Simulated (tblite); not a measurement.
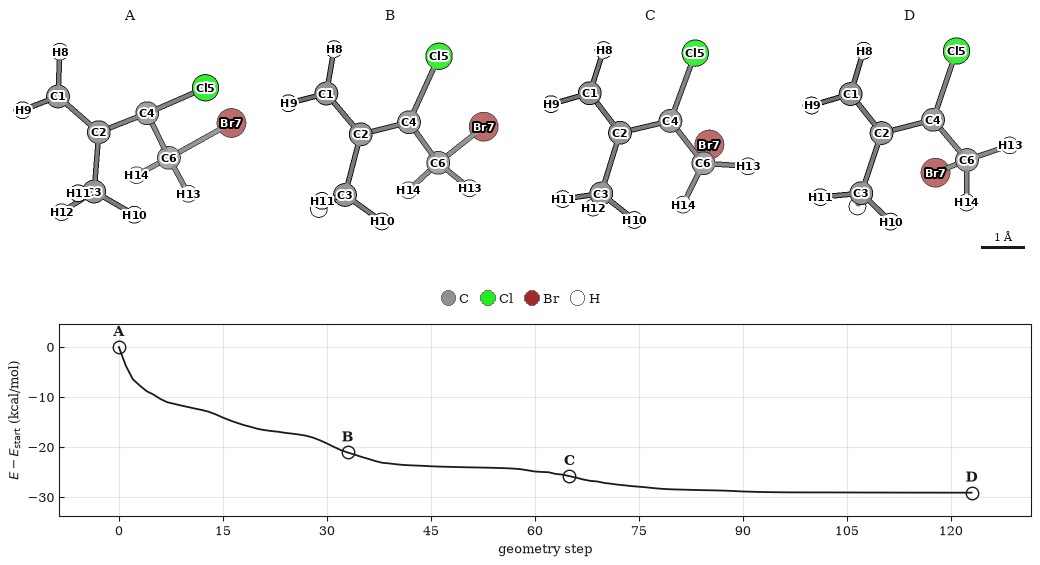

Frames of a relaxation of C5H7BrCl (multiplicity 2), marked on the history of the run. A ball-and-stick model, seen from a free direction.

Method: GFN2-xTB geometry optimisation, gas phase (tblite). 

### Describe the path.

After 123 geometry steps the energy has fallen by 29.1 kcal/mol. The atom that moves furthest after the best rigid fit is Br7 (2.20 Å). Largest moves by element: Br 2.20 Å, H 2.05 Å, Cl 1.32 Å, C 0.64 Å. Near-neighbour distances that change, for instance: Cl5–Br7 3.035 → 3.914 Å, C6–Br7 1.947 → 2.070 Å, C2–C4 1.481 → 1.411 Å, C4–Cl5 1.781 → 1.720 Å. Bond angles that change, for instance: Br7–C6–H14 113.3° → 101.9°, C2–C4–C6 113.7° → 124.4°, Cl5–C4–C6 107.9° → 115.4°. Among other motions, groups turn about C2–C3 by about 45°. From step 0 to 33: Cl5 moves most (1.17 Å), energy −21.1 kcal/mol. From step 33 to 65: Br7 moves most (0.99 Å), energy −4.72 kcal/mol. From step 65 to 123: Br7 moves most (0.94 Å), energy −3.30 kcal/mol.

| step | E − E(0), kcal/mol |
| --- | --- |
| 0 | 0.00 |
| 1 | -3.71 |
| 2 | -6.40 |
| 3 | -7.67 |
| 4 | -8.80 |
| 5 | -9.50 |
| 6 | -10.37 |
| 7 | -11.03 |
| 8 | -11.35 |
| 9 | -11.68 |
| 10 | -11.98 |
| 16 | -14.63 |
| 22 | -16.77 |
| 28 | -18.08 |
| 34 | -21.47 |
| 40 | -23.40 |
| 46 | -23.86 |
| 52 | -24.05 |
| 58 | -24.40 |
| 64 | -25.47 |
| 69 | -26.83 |
| 75 | -27.88 |
| 81 | -28.46 |
| 87 | -28.65 |
| 93 | -28.95 |
| 99 | -29.02 |
| 105 | -29.03 |
| 111 | -29.06 |
| 117 | -29.07 |
| 123 | -29.07 |

Timing: the GFN2-xTB geometry optimisation behind this (14 atoms in its input) took 2.1 s on one thread of Intel Xeon Platinum 8259CL, with a peak memory of 0.18 GiB. The host was shared with other jobs, which can slow a run.
